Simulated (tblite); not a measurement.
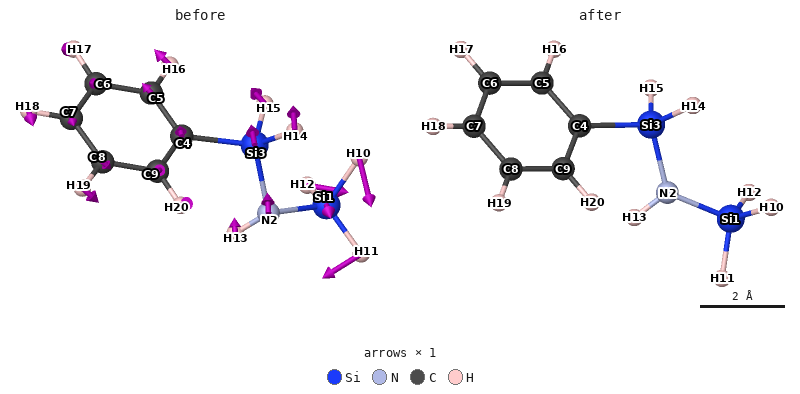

The structure of C$_{6}$H$_{11}$NSi$_{2}$ before (left) and after (right) a relaxation, at one scale. The purple arrows give the displacements, at their true length.

A ball-and-stick model, seen at a tilt.

Computed with tblite, GFN2-xTB geometry optimisation, gas phase. 

Q: Summarise the run.

A: The atom that moves furthest after the best rigid fit is H10 (1.50 Å). By element the largest moves are H 1.50 Å, Si 0.67 Å, N 0.55 Å, C 0.36 Å. Some distances before and after: Si1–N2 1.804 → 1.731 Å, N2–Si3 1.782 → 1.731 Å, Si1–H10 1.494 → 1.462 Å, Si3–C4 1.854 → 1.885 Å. Among the angles between lasting bonds that change: Si1–N2–Si3 105.1° → 127.8°, N2–Si1–H11 113.6° → 105.5°, N2–Si3–C4 112.6° → 106.8°. After 176 geometry steps the energy has fallen by 0.550 eV.

Time and hardware: the GFN2-xTB geometry optimisation behind this (20 atoms in its input) took 1.4 s on one thread of Arm Neoverse V2, with a peak memory of 0.18 GiB. The host was shared with other jobs.
